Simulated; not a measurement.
```
Na La Mn Mo O
1.0
     5.55735    0.00000    0.00000
     0.00000    5.59794    0.00000
    -0.06214    0.00000    8.02462
Na La Mn Mo O
2 2 2 2 12
Direct
  0.75008 0.51572 0.49924
  0.24992 0.01572 0.50076
  0.25715 0.95896 0.99937
  0.74285 0.45896 0.00063
  0.24767 0.48762 0.25607
  0.75233 0.98762 0.74393
  0.75559 0.99666 0.27090
  0.24441 0.49666 0.72910
  0.67335 0.97830 0.49061
  0.03402 0.81017 0.27726
  0.93353 0.28910 0.28026
  0.47817 0.20966 0.19922
  0.54435 0.73563 0.20079
  0.82956 0.01818 0.00392
  0.32665 0.47830 0.50939
  0.96598 0.31017 0.72274
  0.06647 0.78910 0.71974
  0.52183 0.70966 0.80078
  0.45565 0.23563 0.79921
  0.17044 0.51818 0.99608
```

Space group P2₁; a generated structure, not necessarily the stable one; the SCF solution may not be the lowest one; the program warned that another magnetic order may lie lower; spin-polarised.

Theory: Kohn-Sham DFT of a periodic cell, PBE, built-in PAW earlier set.

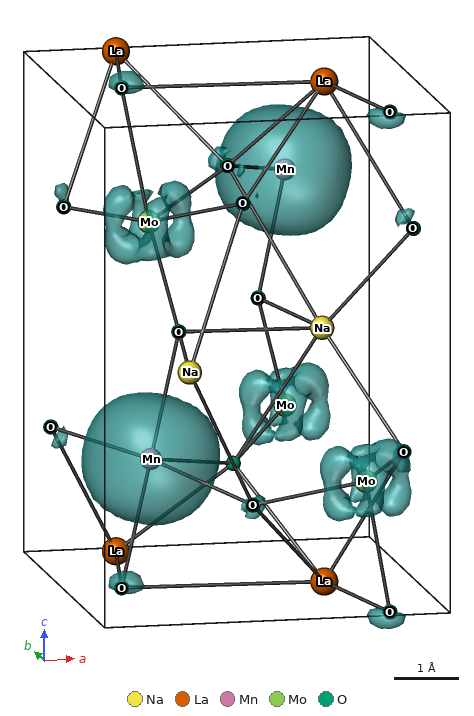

NaLaMnMoO$_{6}$. Isosurface of the spin density (up minus down) at +0.1 e/Å³ (teal), seen slightly off an axis. Sticks mark near contacts.

### Describe the spin distribution.

The largest spin moments sit on Mn: +3.8 μB (×2) in one cell of 20 atoms, with smaller moments on other sites: Mo (up to +0.19 μB) and O (up to +0.06 μB): parallel main moments (a ferromagnetic arrangement) in this solution. The cell of the calculation (20 atoms) carries 10.0 μB of net spin moment.

The PBE single point behind this (20 atoms in its input) took 2 min of wall time on 8 threads of Intel Xeon 6975P-C (Granite Rapids), with a peak memory of 6.6 GiB. Launch command: `dft run input.yaml --threads 8 --pin off --max-ram 20480MiB --backend cpu --events-out ev --progress --plain --runs-dir out`. The host was shared with other jobs. The program was a development build.
